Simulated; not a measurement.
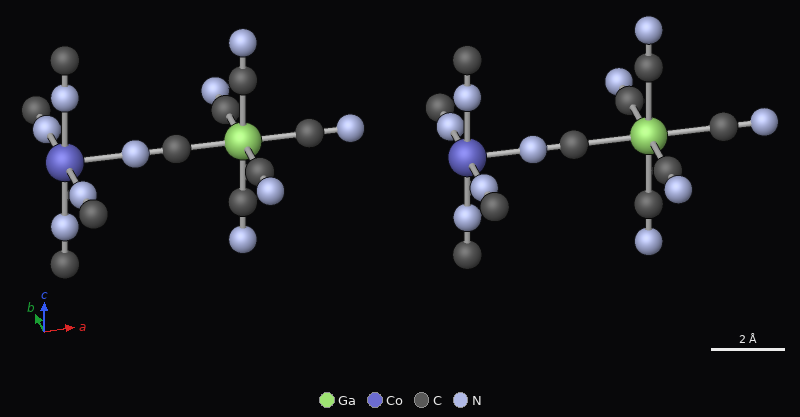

Two geometries of solid GaCoC₆N₆ (a generated structure, set up in Fm-3m) (coarse preliminary run), drawn at one scale. One is the start of a relaxation, the other its converged end. Style: ball-and-stick. Shown: the atoms within 5.0 Å of the atom that moves most (axes of the conventional cell (4 times the calculation's cell)), from a free direction. Lengths and directions refer to the drawn axes.

Method: DFT PBE, scalar-relativistic, plane waves, PAW. Settings: plane-wave cutoff 420 eV; k-point mesh 4 × 4 × 4; occupations gaussian; smearing width 0.1 eV; collinear spin; cell and atoms relaxed; force threshold 0.04 eV/Å; at most 70 steps.

Which one is relaxed?

Answer. The right one is the relaxed one. Over 4 accepted moves (5 points after the start) the energy falls by 223 meV per atom. The largest force component goes from 4.7 to 0.0027 eV/Å. The pressure goes from 4.94 to 0.25 GPa. The SCF was repeated once at an unchanged geometry on a basis and grid sized afresh for the cell, which shifted the energy by 3.1 meV per atom at most. The largest moves relative to the cell, 0.20 Å, are those of C atoms. By element the largest moves are C 0.20 Å, N 0.17 Å. Co and Ga stay in place. Cell: a = b = c 10.147 → 10.336 Å (+1.9 %). Volume +5.7 %. Some distances before and after: C–Ga 1.896 → 2.133 Å, Co–N 2.008 → 1.873 Å, C–N 1.170 → 1.162 Å. The space group stays Fm-3m (No. 225). The program noted that the starting moments weren't kept. The run may lie on a higher electronic state than the lowest, so the end point isn't shown to be the ground-state structure. Cost: 93 s on 1 thread of AMD EPYC 9R45 96-Core Processor (Zen 5), on a shared host, peak memory 0.98 GiB.
